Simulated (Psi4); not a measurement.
AlHF: single-point calculation (part 2 of 2)

Continued. System: AlHF, multiplicity 2, SMILES [F][AlH]. Method: MP3/def2-TZVPP, UHF (Psi4 1.11). The geometry comes from this level: PBE0-D4/def2-TZVP.

Geometry of the input (Å):
```
F  0.9071  0.8932  0.5856
Al -0.4325  0.3180  -0.1995
H  -0.4854  -1.2761  -0.3993
```

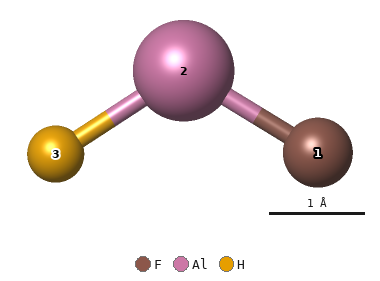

Fig. 1: The structure (ball-and-stick view, seen at a tilt; atoms are numbered from 1 in the order of the input). Sticks mark near contacts.

## Output, continued
```
  Module DFOCC Options:
  ----------------------------------------------------------------------------
  ACTIVE                        => (empty)
  BASIS_RELATIVISTIC            => (empty)
  BENCH                         => (empty)
  CC_DIIS_MAX_VECS              => (empty)
  CC_DIIS_MIN_VECS              => (empty)
  CC_LAMBDA                     => (empty)
  CC_MAXITER                    => (empty)
  CC_TYPE                       => (empty)
  CHOLESKY                      => FALSE           !
  CHOLESKY_TOLERANCE            => (empty)
  CI_TYPE                       => (empty)
  COMPUT_S2                     => (empty)
  CUBEPROP_BASIS_FUNCTIONS      => (empty)
  CUBEPROP_FILEPATH             => (empty)
  CUBEPROP_ISOCONTOUR_THRESHOLD => (empty)
  CUBEPROP_ORBITALS             => (empty)
  CUBEPROP_TASKS                => (empty)
  CUBIC_BASIS_TOLERANCE         => (empty)
  CUBIC_BLOCK_MAX_POINTS        => (empty)
  CUBIC_GRID_OVERAGE            => (empty)
  CUBIC_GRID_SPACING            => (empty)
  CUTOFF                        => (empty)
  DDX                           => (empty)
  DEBUG                         => (empty)
  DERTYPE                       => (empty)
  DF_BASIS_CC                   => (empty)
  DIE_IF_NOT_CONVERGED          => (empty)
  DKH_ORDER                     => (empty)
  DOCC                          => (empty)
  DO_DIIS                       => (empty)
  DO_LEVEL_SHIFT                => (empty)
  DO_SCS                        => FALSE           !
  DO_SOS                        => FALSE           !
  E3_SCALE                      => (empty)
  EKT_IP                        => (empty)
  EXTERNAL_POTENTIAL_SYMMETRY   => (empty)
  E_CONVERGENCE                 => 1e-06           !
  FREEZE_CORE                   => 1               !
  FREEZE_CORE_POLICY            => (empty)
  FROZEN_DOCC                   => (empty)
  FROZEN_UOCC                   => (empty)
  HESS_TYPE                     => (empty)
  INTEGRAL_CUTOFF               => (empty)
  INTEGRAL_PACKAGE              => (empty)
  LEVEL_SHIFT                   => (empty)
  LINEQ_SOLVER                  => (empty)
  LITERAL_CFOUR                 => (empty)
  LS_THC_BASIS_TOLERANCE        => (empty)
  LS_THC_DF                     => (empty)
  LS_THC_PRUNING_SCHEME         => (empty)
  LS_THC_RADIAL_POINTS          => (empty)
  LS_THC_SPHERICAL_POINTS       => (empty)
  LS_THC_S_EPSILON              => (empty)
  LS_THC_WEIGHTS_TOLERANCE      => (empty)
  MAT_NUM_COLUMN_PRINT          => (empty)
  MAX_MOGRAD_CONVERGENCE        => (empty)
  MAX_RADIAL_MOMENT             => (empty)
  MBIS_D_CONVERGENCE            => (empty)
  MBIS_MAXITER                  => (empty)
  MBIS_PRUNING_SCHEME           => (empty)
  MBIS_RADIAL_POINTS            => (empty)
  MBIS_SPHERICAL_POINTS         => (empty)
  MOLDEN_WITH_VIRTUAL           => (empty)
  MOLDEN_WRITE                  => (empty)
  MO_DIIS_NUM_VECS              => (empty)
  MO_MAXITER                    => (empty)
  MO_STEP_MAX                   => (empty)
  MP2_AMP_TYPE                  => (empty)
  MP2_OS_SCALE                  => (empty)
  MP2_SOS_SCALE                 => (empty)
  MP2_SOS_SCALE2                => (empty)
  MP2_SS_SCALE                  => (empty)
  MP2_TYPE                      => (empty)
  MP_TYPE                       => DF              !
  NAT_ORBS                      => FALSE           !
  NUM_FROZEN_DOCC               => (empty)
  NUM_FROZEN_UOCC               => (empty)
  NUM_GPUS                      => (empty)
  OCC_ORBS_PRINT                => (empty)
  OEPROP                        => (empty)
  OO_SCALE                      => (empty)
  OPT_METHOD                    => (empty)
  ORBITAL_OPTIMIZER_PACKAGE     => (empty)
  ORB_OPT                       => FALSE           !
  ORB_RESP_SOLVER               => (empty)
  ORTH_TYPE                     => (empty)
  PARENT_SYMMETRY               => (empty)
  PCG_BETA_TYPE                 => (empty)
  PCG_CONVERGENCE               => (empty)
  PCG_MAXITER                   => (empty)
  PCM                           => (empty)
  PE                            => (empty)
  PPL_TYPE                      => (empty)
  PRINT                         => (empty)
  PRINT_NOONS                   => (empty)
  PROPERTIES                    => (empty)
  PROPERTIES_ORIGIN             => (empty)
  PUREAM                        => (empty)
  QCHF                          => (empty)
  QC_MODULE                     => (empty)
  RAS1                          => (empty)
  RAS2                          => (empty)
  RAS3                          => (empty)
  RAS4                          => (empty)
  READ_SCF_3INDEX               => (empty)
  REGULARIZATION                => (empty)
  REG_PARAM                     => (empty)
  RELATIVISTIC                  => (empty)
  REMP_A                        => (empty)
  RESTRICTED_DOCC               => (empty)
  RESTRICTED_UOCC               => (empty)
  RMS_MOGRAD_CONVERGENCE        => (empty)
  R_CONVERGENCE                 => 0.0001          !
  SCF_TYPE                      => CD              !
  SCREENING                     => (empty)
  SCS_TYPE                      => (empty)
  SOCC                          => (empty)
  SOS_TYPE                      => (empty)
  TRIPLES_IABC_TYPE             => (empty)
  WFN                           => (empty)
  WFN_TYPE                      => DF-OMP3         !
  WRITER_FILE_LABEL             => (empty)
  ZORA_BASIS_TOLERANCE          => (empty)
  ZORA_NR_DEBUG                 => (empty)
  ZORA_PRUNING_SCHEME           => (empty)
  ZORA_RADIAL_POINTS            => (empty)
  ZORA_SPHERICAL_POINTS         => (empty)

	For this residual convergence, default PCG convergence is:     1.00e-06

 ==============================================================================
 ==============================================================================
 ==============================================================================

                     DF-MP3

 ==============================================================================
 ==============================================================================
 ==============================================================================

	MO spaces...

	 FC   AOCC   BOCC  AVIR   BVIR   FV
	------------------------------------------
	  6     6     5    75     76     0

	Number of basis functions in the DF-CC basis: 229

	Total memory requirement for DF+CC int:     16.86 MB

	Computing DF-MP2 energy ...
	=======================================================================
	Nuclear Repulsion Energy (a.u.)    :    43.39694649364920
	DF-HF Energy (a.u.)                :  -342.02772997140175
	REF Energy (a.u.)                  :  -342.02772997140175
	Alpha-Alpha Contribution (a.u.)    :    -0.03902084994303
	Alpha-Beta Contribution (a.u.)     :    -0.23591696691515
	Beta-Beta Contribution (a.u.)      :    -0.03696011486559
	Scaled_SS Correlation Energy (a.u.):    -0.02532698826954
	Scaled_OS Correlation Energy (a.u.):    -0.28310036029818
	DF-SCS-MP2 Total Energy (a.u.)     :  -342.33615731996946
	DF-SOS-MP2 Total Energy (a.u.)     :  -342.33442202839143
	DF-SCS(N)-MP2 Total Energy (a.u.)  :  -342.16145646946495
	DF-MP2 Correlation Energy (a.u.)   :    -0.31189793172378
	DF-MP2 Total Energy (a.u.)         :  -342.33962790312552
	=======================================================================

	=======================================================================
	================ MP3 FINAL RESULTS ====================================
	=======================================================================
	Nuclear Repulsion Energy (a.u.)    :    43.39694649364920
	SCF Energy (a.u.)                  :  -342.02772997140175
	REF Energy (a.u.)                  :  -342.02772997140175
	Alpha-Alpha Contribution (a.u.)    :    -0.03562400494578
	Alpha-Beta Contribution (a.u.)     :    -0.24656219375798
	Beta-Beta Contribution (a.u.)      :    -0.03308888319317
	3rd Order Energy (a.u.)            :    -0.00337715017315
	DF-MP2.5 Correlation Energy (a.u.) :    -0.31358650681034
	DF-MP2.5 Total Energy (a.u.)       :  -342.34131647821209
	DF-MP3 Correlation Energy (a.u.)   :    -0.31527508189693
	DF-MP3 Total Energy (a.u.)         :  -342.34300505329867
	=======================================================================

	total time  =          2 seconds =       0.03 minutes
```

## Standard output
```
total energy -342.34300505 hartree = -9315.62765 eV
CURRENT CORRELATION ENERGY                         -0.3152750819
CURRENT ENERGY                                   -342.3430050533
CURRENT REFERENCE ENERGY                         -342.0277299714
DD SOLVATION ENERGY                                 0.0000000000
HF KINETIC ENERGY                                 341.9606018227
HF POTENTIAL ENERGY                              -683.9883317941
HF TOTAL ENERGY                                  -342.0277299714
HF VIRIAL RATIO                                     2.0001963038
MP2 CORRELATION ENERGY                             -0.3118979317
MP2 DOUBLES ENERGY                                 -0.3118979317
MP2 OPPOSITE-SPIN CORRELATION ENERGY               -0.2359169669
MP2 SAME-SPIN CORRELATION ENERGY                   -0.0759809648
MP2 SINGLES ENERGY                                  0.0000000000
MP2 TOTAL ENERGY                                 -342.3396279031
MP2.5 CORRELATION ENERGY                           -0.3135865068
MP2.5 DOUBLES ENERGY                               -0.3135865068
MP2.5 OPPOSITE-SPIN CORRELATION ENERGY             -0.2412395803
MP2.5 SAME-SPIN CORRELATION ENERGY                 -0.0723469265
MP2.5 SINGLES ENERGY                                0.0000000000
MP2.5 TOTAL ENERGY                               -342.3413164782
MP3 CORRELATION ENERGY                             -0.3152750819
MP3 DOUBLES ENERGY                                 -0.3152750819
MP3 OPPOSITE-SPIN CORRELATION ENERGY               -0.2465621938
MP3 SAME-SPIN CORRELATION ENERGY                   -0.0687128881
MP3 SINGLES ENERGY                                  0.0000000000
MP3 TOTAL ENERGY                                 -342.3430050533
NAUX (SCF)                                        434.0000000000
NUCLEAR REPULSION ENERGY                           43.3969464936
ONE-ELECTRON ENERGY                              -563.8907359725
PCM POLARIZATION ENERGY                             0.0000000000
PE ENERGY                                           0.0000000000
SCF ITERATION ENERGY                             -342.0277299714
SCF ITERATIONS                                     13.0000000000
SCF TOTAL ENERGY                                 -342.0277299714
SCS(N)-MP2 CORRELATION ENERGY                      -0.1337264981
SCS(N)-MP2 TOTAL ENERGY                          -342.1614564695
SCS-MP2 CORRELATION ENERGY                         -0.3084273486
SCS-MP2 TOTAL ENERGY                             -342.3361573200
SOS-MP2 CORRELATION ENERGY                         -0.3066920570
SOS-MP2 TOTAL ENERGY                             -342.3344220284
TWO-ELECTRON ENERGY                               178.4660595074
```

## Summary

```json
{"quantity": "outcome", "value": "converged"}
{"quantity": "total energy", "value": "−342.343005 hartree"}
{"quantity": "SCF energy", "value": "−342.027730 hartree"}
{"quantity": "MP2 energy", "value": "−342.339628 hartree"}
{"quantity": "correlation energy", "value": "−0.315275 hartree"}
{"quantity": "basis functions", "value": "87"}
{"quantity": "⟨S²⟩", "value": "0.757"}
{"quantity": "hardware", "value": "1 thread of Intel Xeon @ 2.50GHz (Skylake/Cascade Lake), 12 GiB of memory available, shared host"}
{"quantity": "wall time", "value": "7.8 s"}
{"quantity": "peak memory", "value": "0.26 GiB"}
```

## Remarks

Settings noted for this run: s_orthogonalization set to symmetric; r_convergence set to 0.0001.
